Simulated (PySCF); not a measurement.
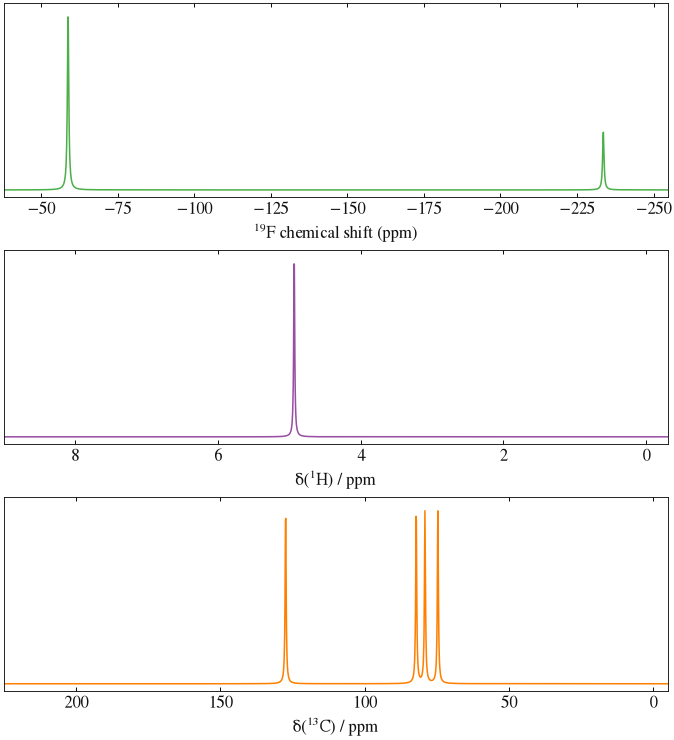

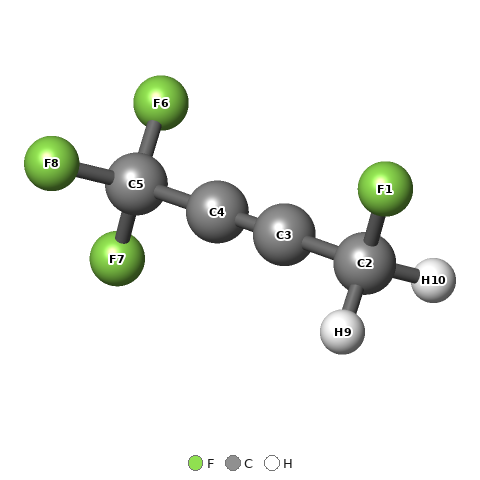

Spectrum and numbered structure of C₄H₂F₄, SMILES FCC#CC(F)(F)F. GIAO shifts, WP04/pcSseg-2 with PySCF 2.14.0, at a PBE0-D3(BJ)/def2-SVP geometry (no frequency check), against CFCl₃ for ¹⁹F, TMS for ¹H and TMS for ¹³C computed at the same level (¹⁹F: this reference is a hard case for the method, so all values can be off together by tens of ppm, and differences between signals are safer). Gas phase, fully decoupled, line heights follow the number of nuclei, widths are arbitrary (no quadrupolar broadening); values of one conformer, averaged over methyl-type rotors and exact or near symmetry.

> Which atoms give which ¹⁹F line?

```csv
δ (ppm),nuclei,atoms
−58.8,3,"F6, F7, F8"
−233.6,1,F1
```

> Where does the ¹H line lie?

At 4.93 ppm (H9 and H10).

> Assign the ¹³C signals to the numbered atoms.

```tsv
δ (ppm)	nuclei	atoms
127.4	1	C5
82.1	1	C3
79.1	1	C4
74.6	1	C2
```

The WP04/pcSseg-2 NMR shielding run behind this (10 atoms in its input) needed 41 s of wall time on one thread of Arm Neoverse V2, with a peak memory of 1.2 GiB. The host was shared, so the time is rough.
